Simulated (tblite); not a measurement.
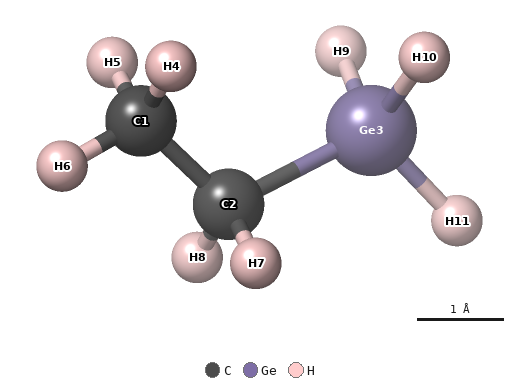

The structure as given in the input (ball-and-stick view, seen at a tilt; atoms are numbered from 1 in the order of the input). Sticks mark near contacts.

## Run report: C2H8Ge (charge +1), geometry relaxation

The run: geometry relaxation of C2H8Ge, charge +1, multiplicity 2. Method and program: GFN2-xTB geometry optimisation, gas phase (tblite 0.8.0).

The input
```
{"job": {"kind": "relax", "xc": "GFN2-xTB", "basis": "xTB"}, "charge": 1, "multiplicity": 2}
C     -1.276500     0.625300    -0.169300
C     -0.412000    -0.595000    -0.144500
Ge     1.504600    -0.208300     0.226100
H     -1.269800     1.199800     0.767500
H     -0.985200     1.327400    -0.944800
H     -2.355500     0.363800    -0.367100
H     -0.737900    -1.297600     0.649900
H     -0.442000    -1.148400    -1.068400
H      2.051700     0.711300    -0.886000
H      1.625200     0.524900     1.580100
H      2.317700    -1.498100     0.255300
```

The first line tells a small driver script what to run in tblite; the rest is the geometry in Å.

Launched with:
```bash
OMP_NUM_THREADS=1 python <driver script> task.json out
```

Output
```
step      E/eV     max force
  0    -265.29323    2.388
  1    -265.43607    1.456
  2    -265.56081    0.482
  3    -265.57122    0.238
  4    -265.58035    0.230
  5    -265.58496    0.205
  6    -265.58891    0.176
  7    -265.59153    0.128
  8    -265.59345    0.102
  9    -265.59465    0.095
 10    -265.59579    0.083
 11    -265.59704    0.106
 12    -265.59818    0.090
 13    -265.59890    0.069
 14    -265.59932    0.057
 15    -265.59963    0.058
 16    -265.59982    0.038
 17    -265.59992    0.023
 18    -265.59996    0.020
 19    -265.60002    0.024
 20    -265.60011    0.028
 21    -265.60019    0.026
 22    -265.60024    0.020
 23    -265.60027    0.020
 24    -265.60031    0.024
 25    -265.60037    0.022
 26    -265.60041    0.020
 27    -265.60044    0.020
 28    -265.60047    0.020
 29    -265.60050    0.019
 30    -265.60052    0.015
 31    -265.60054    0.010
 32    -265.60054    0.011
 33    -265.60055    0.010
 34    -265.60056    0.009
```

Trajectory as extended XYZ (Å, eV, eV/Å), 10 of the 35 frames kept, from step=0 to step=34
```
11
Properties=species:S:1:pos:R:3:forces:R:3 step=0 energy=-265.29323
C    -1.2765    0.6253   -0.1693    0.1540   0.1100   0.1890
C    -0.4120   -0.5950   -0.1445   -2.3340  -0.1840   0.4680
Ge    1.5046   -0.2083    0.2261    1.9280   0.5050   0.4240
H    -1.2698    1.1998    0.7675   -0.1290  -0.3810   0.0890
H    -0.9852    1.3274   -0.9448   -0.0540  -0.0240  -0.4550
H    -2.3555    0.3638   -0.3671    0.7240   0.0180   0.1230
H    -0.7379   -1.2976    0.6499    0.4070   0.3320   0.0440
H    -0.4420   -1.1484   -1.0684    0.3070  -0.0460  -0.6520
H     2.0517    0.7113   -0.8860   -0.3690  -0.2080   0.1650
H     1.6252    0.5249    1.5801   -0.2730  -0.2130  -0.3560
H     2.3177   -1.4981    0.2553   -0.3620   0.0920  -0.0390
11
Properties=species:S:1:pos:R:3:forces:R:3 step=4 energy=-265.58035
C    -1.2696    0.6464   -0.1674    0.0870  -0.1220   0.0430
C    -0.5122   -0.6149   -0.1497    0.1400   0.0550   0.1740
Ge    1.6150   -0.1761    0.2470   -0.0070  -0.0150  -0.0080
H    -1.2791    1.1765    0.7885    0.0100  -0.0850   0.0080
H    -0.9874    1.3199   -0.9774    0.0150  -0.0260  -0.0680
H    -2.3201    0.3673   -0.3605   -0.0540   0.0560  -0.0090
H    -0.7223   -1.2912    0.6828    0.0260   0.1080  -0.0090
H    -0.4214   -1.1371   -1.0998    0.0250   0.0420  -0.0950
H     2.0242    0.7050   -0.8870   -0.0680   0.0950  -0.1490
H     1.6006    0.5167    1.5702   -0.1080   0.0560   0.1250
H     2.2924   -1.5076    0.2521   -0.0660  -0.1640  -0.0120
11
Properties=species:S:1:pos:R:3:forces:R:3 step=8 energy=-265.59345
C    -1.2618    0.6386   -0.1667   -0.0320   0.0360  -0.0170
C    -0.4937   -0.6125   -0.1428    0.0080   0.0210  -0.0680
Ge    1.6272   -0.1732    0.2481   -0.0020   0.0130   0.0000
H    -1.2772    1.1601    0.7933    0.0360   0.0020  -0.0130
H    -0.9851    1.3084   -0.9858    0.0240  -0.0320   0.0530
H    -2.3195    0.3773   -0.3604    0.0350  -0.0150   0.0010
H    -0.7155   -1.2777    0.6922    0.0660   0.0010  -0.0060
H    -0.4131   -1.1226   -1.1055    0.0590   0.0120   0.0820
H     2.0064    0.7175   -0.9088   -0.0660  -0.0440   0.0490
H     1.5781    0.5228    1.5859   -0.0390  -0.0400  -0.0730
H     2.2744   -1.5338    0.2494   -0.0890   0.0470  -0.0070
11
Properties=species:S:1:pos:R:3:forces:R:3 step=11 energy=-265.59704
C    -1.2613    0.6372   -0.1667    0.0230   0.0220   0.0150
C    -0.4869   -0.6064   -0.1434    0.0290  -0.0270   0.0380
Ge    1.6277   -0.1713    0.2479   -0.0600  -0.0100  -0.0110
H    -1.2710    1.1557    0.7919    0.0060   0.0540   0.0620
H    -0.9803    1.3024   -0.9819    0.0310   0.0800  -0.0620
H    -2.3161    0.3779   -0.3605   -0.0430  -0.0360  -0.0090
H    -0.7024   -1.2714    0.6911    0.0390  -0.0400   0.0500
H    -0.4014   -1.1185   -1.0986    0.0520  -0.0500  -0.0750
H     1.9913    0.7157   -0.9093   -0.0210  -0.0010   0.0000
H     1.5652    0.5195    1.5809   -0.0160   0.0000  -0.0030
H     2.2555   -1.5357    0.2474   -0.0400   0.0080  -0.0060
11
Properties=species:S:1:pos:R:3:forces:R:3 step=15 energy=-265.59963
C    -1.2572    0.6389   -0.1657    0.0160  -0.0010  -0.0070
C    -0.4794   -0.6064   -0.1418   -0.0260  -0.0150  -0.0220
Ge    1.6180   -0.1708    0.2461   -0.0130   0.0130   0.0010
H    -1.2659    1.1589    0.7957   -0.0040   0.0000  -0.0350
H    -0.9740    1.3069   -0.9833   -0.0140  -0.0050   0.0340
H    -2.3142    0.3747   -0.3608    0.0570   0.0050   0.0110
H    -0.6867   -1.2721    0.6964    0.0020  -0.0110  -0.0060
H    -0.3856   -1.1205   -1.0996   -0.0060   0.0020   0.0260
H     1.9770    0.7152   -0.9111    0.0010   0.0100  -0.0100
H     1.5529    0.5179    1.5782   -0.0010   0.0110   0.0130
H     2.2354   -1.5376    0.2447   -0.0100  -0.0090  -0.0060
11
Properties=species:S:1:pos:R:3:forces:R:3 step=19 energy=-265.60002
C    -1.2539    0.6387   -0.1657    0.0070  -0.0050   0.0060
C    -0.4802   -0.6084   -0.1424    0.0150  -0.0010   0.0160
Ge    1.6152   -0.1689    0.2462    0.0060   0.0070   0.0030
H    -1.2651    1.1603    0.7934    0.0090   0.0040   0.0140
H    -0.9737    1.3085   -0.9808    0.0140   0.0070  -0.0130
H    -2.3085    0.3739   -0.3600   -0.0140  -0.0090  -0.0050
H    -0.6847   -1.2744    0.6962   -0.0130  -0.0070  -0.0060
H    -0.3845   -1.1223   -1.0985   -0.0130  -0.0150  -0.0130
H     1.9747    0.7164   -0.9123   -0.0010   0.0060   0.0010
H     1.5509    0.5193    1.5793    0.0010   0.0070   0.0020
H     2.2300   -1.5382    0.2434   -0.0130   0.0060  -0.0040
11
Properties=species:S:1:pos:R:3:forces:R:3 step=23 energy=-265.60027
C    -1.2501    0.6382   -0.1651   -0.0040   0.0030  -0.0010
C    -0.4780   -0.6107   -0.1418   -0.0160  -0.0020  -0.0090
Ge    1.6152   -0.1648    0.2471   -0.0140   0.0010  -0.0030
H    -1.2619    1.1614    0.7937    0.0100  -0.0120   0.0030
H    -0.9701    1.3096   -0.9800    0.0110  -0.0160   0.0020
H    -2.3049    0.3716   -0.3601    0.0050   0.0030   0.0000
H    -0.6873   -1.2784    0.6943    0.0000   0.0050   0.0020
H    -0.3881   -1.1265   -1.0984    0.0020   0.0050   0.0040
H     1.9730    0.7191   -0.9127    0.0030   0.0080   0.0040
H     1.5501    0.5227    1.5804    0.0060   0.0060  -0.0020
H     2.2222   -1.5371    0.2413   -0.0010  -0.0010   0.0000
11
Properties=species:S:1:pos:R:3:forces:R:3 step=26 energy=-265.60041
C    -1.2486    0.6380   -0.1646    0.0000  -0.0040  -0.0060
C    -0.4794   -0.6124   -0.1422   -0.0010  -0.0110  -0.0100
Ge    1.6121   -0.1625    0.2470    0.0030   0.0010  -0.0010
H    -1.2578    1.1597    0.7953   -0.0010  -0.0070  -0.0120
H    -0.9652    1.3074   -0.9802   -0.0030  -0.0070   0.0110
H    -2.3032    0.3707   -0.3606    0.0050   0.0190   0.0030
H    -0.6894   -1.2797    0.6937   -0.0010  -0.0040   0.0100
H    -0.3901   -1.1283   -1.0986    0.0010   0.0050   0.0030
H     1.9729    0.7225   -0.9119   -0.0030   0.0010   0.0100
H     1.5512    0.5261    1.5807    0.0020  -0.0010  -0.0110
H     2.2178   -1.5364    0.2402   -0.0040   0.0080   0.0010
11
Properties=species:S:1:pos:R:3:forces:R:3 step=30 energy=-265.60052
C    -1.2467    0.6363   -0.1647    0.0020  -0.0030   0.0030
C    -0.4804   -0.6156   -0.1426    0.0020   0.0010   0.0100
Ge    1.6100   -0.1604    0.2468   -0.0010  -0.0010  -0.0010
H    -1.2545    1.1572    0.7950    0.0000   0.0030   0.0060
H    -0.9614    1.3051   -0.9792    0.0030   0.0060  -0.0080
H    -2.3019    0.3738   -0.3605   -0.0120   0.0080  -0.0020
H    -0.6908   -1.2815    0.6946    0.0020  -0.0050  -0.0050
H    -0.3911   -1.1298   -1.0993    0.0020  -0.0110  -0.0040
H     1.9719    0.7257   -0.9097   -0.0010   0.0050  -0.0030
H     1.5521    0.5289    1.5791   -0.0010   0.0020   0.0030
H     2.2129   -1.5347    0.2394    0.0040  -0.0040   0.0010
11
Properties=species:S:1:pos:R:3:forces:R:3 step=34 energy=-265.60056
C    -1.2463    0.6358   -0.1647   -0.0030   0.0040  -0.0020
C    -0.4807   -0.6169   -0.1423   -0.0040   0.0000  -0.0080
Ge    1.6093   -0.1598    0.2465    0.0030   0.0000   0.0000
H    -1.2535    1.1565    0.7954    0.0010  -0.0010  -0.0030
H    -0.9598    1.3047   -0.9794    0.0000  -0.0050   0.0060
H    -2.3029    0.3768   -0.3606    0.0060   0.0030   0.0000
H    -0.6912   -1.2834    0.6943    0.0010  -0.0010  -0.0010
H    -0.3912   -1.1320   -1.0992    0.0000   0.0010   0.0080
H     1.9716    0.7276   -0.9093   -0.0030  -0.0010   0.0000
H     1.5524    0.5303    1.5788   -0.0020  -0.0010   0.0000
H     2.2124   -1.5345    0.2393    0.0020   0.0020   0.0000
```

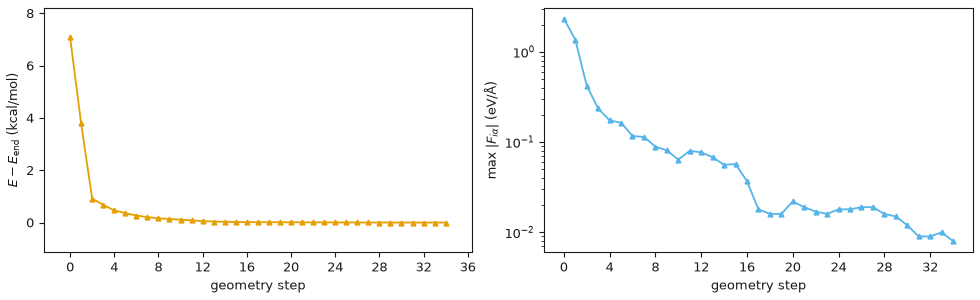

Progress of the relaxation, step by step (steps are counted from 0).

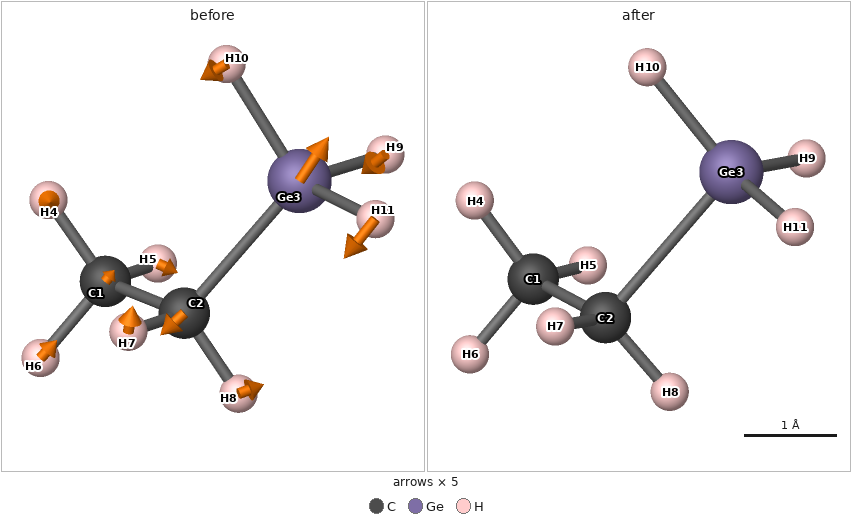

Before (left) and after (right) the relaxation, at one scale (ball-and-stick view, seen at a tilt). The orange arrows give the displacements, magnified 5 times. The largest moves after the best rigid fit, 0.12 Å, are those of Ge3 and H11. Largest moves by element: Ge 0.12 Å, H 0.11 Å, C 0.07 Å. Among the contacts that change: C2–Ge3 1.990 → 2.174 Å, Ge3–H10 1.544 → 1.501 Å, C1–C2 1.496 → 1.468 Å, Ge3–H11 1.525 → 1.501 Å. Among the angles that change: C2–Ge3–H11 110.7° → 101.1°, H7–C2–H8 106.3° → 113.6°, H9–Ge3–H11 109.2° → 116.1°. Over 34 geometry steps the energy falls by 7.09 kcal/mol. Largest force component: 2.3 eV/Å at the start, 0.008 eV/Å at the end. (Atoms are counted from 1 in the order of the input.)

Results in brief

| quantity | value |
| --- | --- |
| outcome | converged |
| total energy | −265.6006 eV |
| hardware | 1 CPU thread, shared host |
| peak memory | 0.4 GiB |

Timing: the GFN2-xTB geometry optimisation behind this (11 atoms in its input) needed 0.12 s on one thread of Arm Neoverse V1. The machine was shared with other jobs, which can slow a run.
